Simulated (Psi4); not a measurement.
SF4: energy and gradient calculation

System: SF4, SMILES FS(F)(F)F.
Method: HF/def2-TZVPP, RHF (Psi4 1.11).

The geometry comes from this level: PBE0-D4/def2-TZVP.

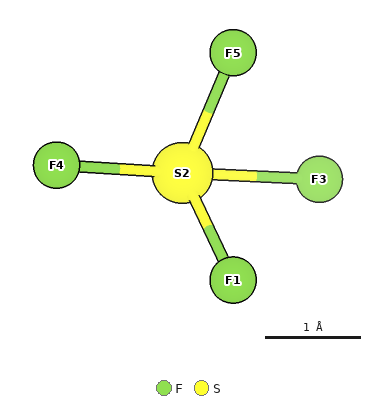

*The structure as given in the input (ball-and-stick view, seen at a tilt; atoms are numbered from 1 in the order of the input).*

Bond lengths as drawn: F–S 1.55 to 1.65 Å.

## Key numbers

- outcome: converged
- total energy: −795.391181 hartree
- basis functions: 166
- largest force: 2.243 eV/Å
- HOMO: −13.87 eV
- LUMO: 2.13 eV
- dipole moment: 0.85 D
- hardware: 1 thread of AMD EPYC (Zen 3), 24 GiB of memory available, shared host
- wall time: 6 s
- peak memory: 0.32 GiB

## Input file (calc.py)
```python
import psi4

psi4.set_memory('1600 MB')
psi4.set_num_threads(1)
psi4.set_output_file('psi4.out', False)

molecule = psi4.geometry("""
F     -0.561200    -0.228000     1.172800
S      0.064000    -0.357400    -0.243000
F      1.536700    -0.462000     0.491400
F     -1.440100    -0.077300    -0.858200
F      0.400600     1.124600    -0.563100
units angstrom
symmetry c1
""")

psi4.set_options({
    'basis': 'def2-TZVPP',
    'scf_type': 'df',
    'diis_max_vecs': 4,
})

E = psi4.gradient("hf")
print('gradient / Eh bohr^-1')
print(E.np.round(6))
```

Launch command:
```bash
python calc.py
```

## Output
```
Psi4 1.11 release

gradient() will perform analytic gradient computation.

   => Loading Basis Set <=

    Name: DEF2-TZVPP
    Role: ORBITAL
    Keyword: BASIS

         ---------------------------------------------------------
                                   SCF
                              RHF Reference
                        1 Threads,   1525 MiB Core
         ---------------------------------------------------------

  ==> Geometry <==

    Molecular point group: c1
    Full point group: C1

    Geometry (in Angstrom), charge = 0, multiplicity = 1:

       Center              X                  Y                   Z               Mass
    ------------   -----------------  -----------------  -----------------  -----------------
         F           -0.568890543174    -0.185035526259     1.202017627818    18.998403162730
         S            0.056309456826    -0.314435526259    -0.213782372182    31.972071174400
         F            1.529009456826    -0.419035526259     0.520617627818    18.998403162730
         F           -1.447790543174    -0.034335526259    -0.828982372182    18.998403162730
         F            0.392909456826     1.167564473741    -0.533882372182    18.998403162730

  Running in c1 symmetry.

  Rotational constants: A =      0.22141  B =      0.13570  C =      0.10691 [cm^-1]
  Rotational constants: A =   6637.69439  B =   4068.07647  C =   3205.20899 [MHz]
  Nuclear repulsion =  298.719038940446751

  Charge       = 0
  Multiplicity = 1
  Electrons    = 52
  Nalpha       = 26
  Nbeta        = 26

  ==> Algorithm <==

  SCF Algorithm Type is DF.
  DIIS enabled.
  MOM disabled.
  Fractional occupation disabled.
  Guess Type is SAD.
  Energy threshold   = 1.00e-08
  Density threshold  = 1.00e-08
  Integral threshold = 1.00e-12

  ==> Primary Basis <==

  Basis Set: DEF2-TZVPP
    Blend: DEF2-TZVPP
    Number of shells: 58
    Number of basis functions: 166
    Number of Cartesian functions: 192
    Spherical Harmonics?: true
    Max angular momentum: 3

   => Loading Basis Set <=

    Name: (DEF2-TZVPP AUX)
    Role: JKFIT
    Keyword: DF_BASIS_SCF

  ==> Integral Setup <==

  DFHelper Memory: AOs need 0.093 GiB; user supplied 1.118 GiB.
  SCF_SUBTYPE=INCORE selected. In-core MEM_DF algorithm will be used.
  Using in-core AOs.

  ==> MemDFJK: Density-Fitted J/K Matrices <==

    J tasked:                   Yes
    K tasked:                   Yes
    wK tasked:                   No
    Memory [MiB]:              1144
    Algorithm:                 Core
    Schwarz Cutoff:           1E-12
    Mask sparsity (%):       4.0209
    Fitting Condition:        1E-10

   => Auxiliary Basis Set <=

  Basis Set: (DEF2-TZVPP AUX)
    Blend: DEF2-UNIVERSAL-JKFIT
    Number of shells: 138
    Number of basis functions: 436
    Number of Cartesian functions: 527
    Spherical Harmonics?: true
    Max angular momentum: 4

  Minimum eigenvalue in the overlap matrix is 2.3056213485E-03.
  Reciprocal condition number of the overlap matrix is 4.7046527396E-04.
    Using symmetric orthogonalization.

  ==> Pre-Iterations <==

  SCF Guess: Superposition of Atomic Densities via on-the-fly atomic UHF (no occupation information).

   -------------------------
    Irrep   Nso     Nmo
   -------------------------
     A        166     166
   -------------------------
    Total     166     166
   -------------------------

  ==> Iterations <==

                           Total Energy        Delta E     RMS |[F,P]|

   @DF-RHF iter SAD:  -795.07685806686811   -7.95077e+02   0.00000e+00
   @DF-RHF iter   1:  -795.22536821467713   -1.48510e-01   4.12325e-03 ADIIS/DIIS
   @DF-RHF iter   2:  -795.33027178174564   -1.04904e-01   2.76247e-03 ADIIS/DIIS
   @DF-RHF iter   3:  -795.38989202693438   -5.96202e-02   2.90114e-04 ADIIS/DIIS
   @DF-RHF iter   4:  -795.39100469747029   -1.11267e-03   8.35816e-05 DIIS
   @DF-RHF iter   5:  -795.39115894194356   -1.54244e-04   2.78992e-05 DIIS
   @DF-RHF iter   6:  -795.39117715839939   -1.82165e-05   1.24103e-05 DIIS
   @DF-RHF iter   7:  -795.39118056029463   -3.40190e-06   4.63851e-06 DIIS
   @DF-RHF iter   8:  -795.39118117902274   -6.18728e-07   1.16532e-06 DIIS
   @DF-RHF iter   9:  -795.39118120973126   -3.07085e-08   4.10329e-07 DIIS
   @DF-RHF iter  10:  -795.39118121263937   -2.90811e-09   1.76776e-07 DIIS
   @DF-RHF iter  11:  -795.39118121309946   -4.60091e-10   5.04158e-08 DIIS
   @DF-RHF iter  12:  -795.39118121315141   -5.19549e-11   1.87973e-08 DIIS
   @DF-RHF iter  13:  -795.39118121315789   -6.48015e-12   8.91844e-09 DIIS
  Energy and wave function converged.

  ==> Post-Iterations <==

    Orbital Energies [Eh]
    ---------------------

    Doubly Occupied:

       1A    -92.297963     2A    -26.398632     3A    -26.398617
       4A    -26.311797     5A    -26.311772     6A     -9.261664
       7A     -6.942795     8A     -6.942530     9A     -6.940026
      10A     -1.766788    11A     -1.698779    12A     -1.619075
      13A     -1.602686    14A     -1.059242    15A     -0.860637
      16A     -0.855087    17A     -0.838105    18A     -0.788192
      19A     -0.735114    20A     -0.733084    21A     -0.729581
      22A     -0.666448    23A     -0.664344    24A     -0.653924
      25A     -0.647614    26A     -0.509645

    Virtual:

      27A      0.078431    28A      0.198162    29A      0.230449
      30A      0.351078    31A      0.366782    32A      0.402859
      33A      0.474923    34A      0.549740    35A      0.563652
      36A      0.567617    37A      0.579115    38A      0.615932
      39A      0.674392    40A      0.678412    41A      0.683203
      42A      0.741122    43A      0.759472    44A      0.794198
      45A      0.815533    46A      0.816756    47A      0.880607
      48A      0.936600    49A      0.947818    50A      0.980094
      51A      1.028124    52A      1.097968    53A      1.192042
      54A      1.246846    55A      1.564694    56A      1.580064
      57A      1.620483    58A      1.647629    59A      1.652682
      60A      1.697519    61A      1.773745    62A      1.798892
      63A      1.829463    64A      1.854069    65A      1.949198
      66A      2.020496    67A      2.188689    68A      2.208837
      69A      2.249351    70A      2.263139    71A      2.331369
      72A      2.358106    73A      2.379618    74A      2.436232
      75A      2.530190    76A      2.543841    77A      2.595500
      78A      2.649963    79A      2.673147    80A      2.769930
      81A      2.847662    82A      2.849256    83A      2.899825
      84A      2.931405    85A      2.948622    86A      3.005056
      87A      3.024027    88A      3.035268    89A      3.161232
      90A      3.634748    91A      3.681020    92A      3.698865
      93A      3.732602    94A      3.793003    95A      3.803632
      96A      3.848700    97A      3.988989    98A      4.031325
      99A      4.048158   100A      4.159075   101A      4.230451
     102A      4.334035   103A      4.417792   104A      4.784385
     105A      5.458011   106A      6.862655   107A      6.880929
     108A      6.912412   109A      6.938486   110A      6.939813
     111A      7.269110   112A      7.272196   113A      7.293359
     114A      7.296788   115A      7.297767   116A      7.307474
     117A      7.308648   118A      7.309982   119A      7.318932
     120A      7.321612   121A      7.358422   122A      7.363758
     123A      7.371587   124A      7.379215   125A      7.382217
     126A      7.385881   127A      7.386510   128A      7.406083
     129A      7.433423   130A      7.455030   131A      7.517992
     132A      7.578421   133A      7.603628   134A      7.621646
     135A      7.651878   136A      7.703439   137A      7.973284
     138A      8.160259   139A      8.783231   140A      8.831201
     141A      8.832463   142A      8.863143   143A      8.882058
     144A      8.888687   145A      8.932967   146A      8.940692
     147A      9.046225   148A      9.053338   149A      9.057960
     150A      9.153574   151A      9.184529   152A      9.186288
     153A      9.280550   154A      9.302123   155A      9.356884
     156A      9.403078   157A      9.532022   158A      9.548823
     159A      9.907965   160A      9.960980   161A     10.227845
     162A     20.313937   163A     58.393646   164A     58.564143
     165A     58.598257   166A     58.919462

    Final Occupation by Irrep:
              A
    DOCC [    26 ]
    NA   [    26 ]
    NB   [    26 ]

  @DF-RHF Final Energy:  -795.39118121315789

   => Energetics <=

    Nuclear Repulsion Energy =            298.7190389404467510
    One-Electron Energy =               -1699.7521597068541723
    Two-Electron Energy =                 605.6419395532494718
    Total Energy =                       -795.3911812131578927

Computation Completed

Properties will be evaluated at   0.000000,   0.000000,   0.000000 [a0]

Properties computed using the SCF density matrix

 Multipole Moments:

 ------------------------------------------------------------------------------------
     Multipole            Electronic (a.u.)      Nuclear  (a.u.)        Total (a.u.)
 ------------------------------------------------------------------------------------

 L = 1.  Multiply by 2.5417464519 to convert [e a0] to [Debye]
 Dipole X            :         -0.0418831            0.0908802            0.0489971
 Dipole Y            :          0.2345008           -0.5074810           -0.2729802
 Dipole Z            :          0.1595450           -0.3450325           -0.1854876
 Magnitude           :                                                    0.3336533

 ------------------------------------------------------------------------------------

	total time  =          3 seconds =       0.05 minutes

         ------------------------------------------------------------
                                   SCF GRAD
         ------------------------------------------------------------

  ==> Geometry <==

    Molecular point group: c1
    Full point group: C1

    Geometry (in Angstrom), charge = 0, multiplicity = 1:

       Center              X                  Y                   Z               Mass
    ------------   -----------------  -----------------  -----------------  -----------------
         F           -0.568890543174    -0.185035526259     1.202017627818    18.998403162730
         S            0.056309456826    -0.314435526259    -0.213782372182    31.972071174400
         F            1.529009456826    -0.419035526259     0.520617627818    18.998403162730
         F           -1.447790543174    -0.034335526259    -0.828982372182    18.998403162730
         F            0.392909456826     1.167564473741    -0.533882372182    18.998403162730

  Nuclear repulsion =  298.719038940446751

  ==> Basis Set <==

  Basis Set: DEF2-TZVPP
    Blend: DEF2-TZVPP
    Number of shells: 58
    Number of basis functions: 166
    Number of Cartesian functions: 192
    Spherical Harmonics?: true
    Max angular momentum: 3

  ==> DFJKGrad: Density-Fitted SCF Gradients <==

    Gradient:                    1
    J tasked:                  Yes
    K tasked:                  Yes
    wK tasked:                  No
    Integrals threads:           1
    Memory [MiB]:             1144
    Schwarz Cutoff:          1E-12
    Fitting Condition:       1E-10

   => Auxiliary Basis Set <=

  Basis Set: (DEF2-TZVPP AUX)
    Blend: DEF2-UNIVERSAL-JKFIT
    Number of shells: 138
    Number of basis functions: 436
    Number of Cartesian functions: 527
    Spherical Harmonics?: true
    Max angular momentum: 4

  -Total Gradient:
     Atom            X                  Y                   Z
    ------   -----------------  -----------------  -----------------
       1       -0.015611340547     0.003078394405     0.035293898727
       2        0.006404917278    -0.035690155864    -0.024252213823
       3        0.022157250111    -0.004958627434     0.008404017625
       4       -0.021386492875     0.000676625832    -0.011333207311
       5        0.008435666029     0.036893763064    -0.008112495225

	total time  =          2 seconds =       0.03 minutes
```

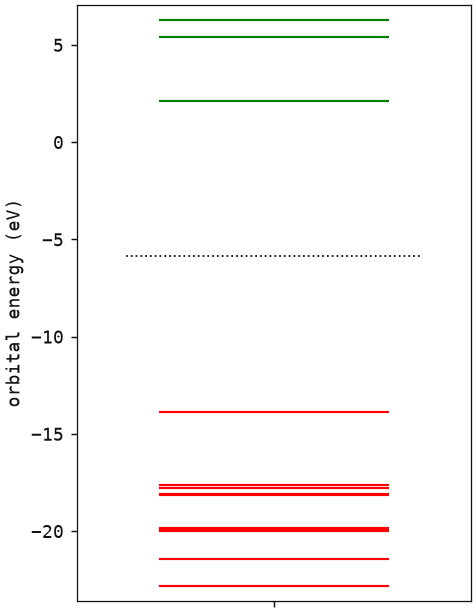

*Orbital energies near the frontier; the dotted line parts filled from empty levels, and levels within 0.02 eV of each other stand side by side.*

Highest filled −13.87 eV, lowest empty 2.13 eV, 16.00 eV apart.
